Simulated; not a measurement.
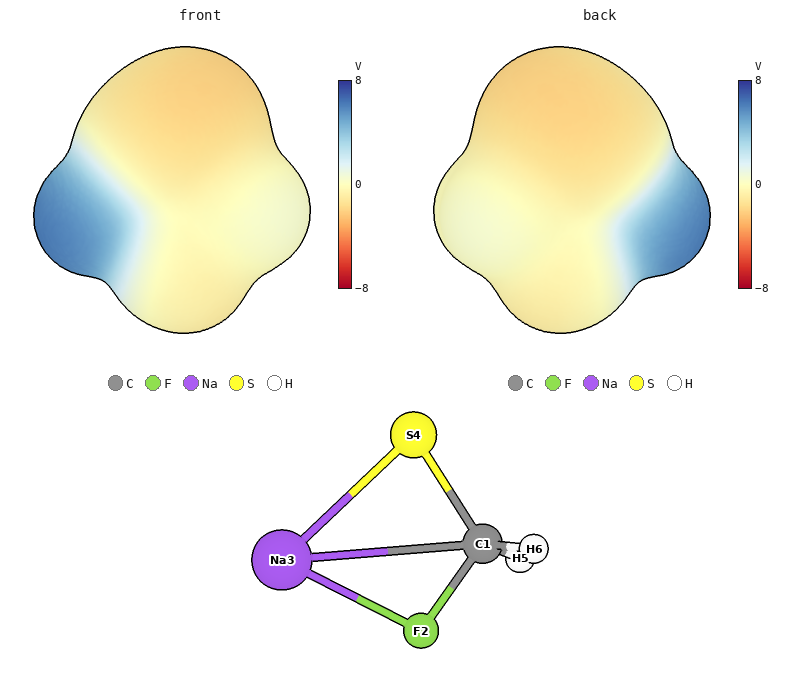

Figure. CH$_{2}$FNaS. The molecular electrostatic potential painted on the density surface at 0.002 e/bohr³, seen from the front and from behind; red is negative and blue positive. The bare structure is drawn below in the same view.

Geometry: B3LYP-D3(BJ)/def2-SVP.

Computed with isolated molecule in a Gaussian basis; Kohn-Sham density functional theory, functional PBE0.

Input file:

```
crystal:
  periodic: [false, false, false]
  atoms:
    - symbol: C
      position_ang: [-1.826017, -2.657490, -0.415961]
    - symbol: F
      position_ang: [-2.959466, -3.396925, 0.194059]
    - symbol: Na
      position_ang: [-2.861248, -2.559340, 2.188232]
    - symbol: S
      position_ang: [-1.042685, -1.549660, 0.741599]
    - symbol: H
      position_ang: [-2.293748, -2.145421, -1.270596]
    - symbol: H
      position_ang: [-1.166209, -3.462987, -0.772632]
basis:
  gaussian:
    orbitals: def2-TZVPD
hamiltonian:
  xc: pbe0
output:
  forces: true
  orbitals: {seedname: orbitals}
```

Command:

```sh
dft run input.yaml --threads 2 --pin off --max-ram 4350MiB --events-out events.jsonl --progress --plain --runs-dir runs
```

**Where is the surface potential most negative and most positive?**

The most negative region (about −2.0 V, or −46 kcal/mol for a unit charge) lies over S4, the most positive (about +6.1 V, or +141 kcal/mol for a unit charge) over Na3.

**What dipole moment does the calculation give?**

Its dipole moment is 6.43 D.

Time and hardware: the run behind this (6 atoms in its input) took 18 s of wall time on 2 threads of AMD EPYC (Zen 3). The host was shared with other jobs. The program was a development build.
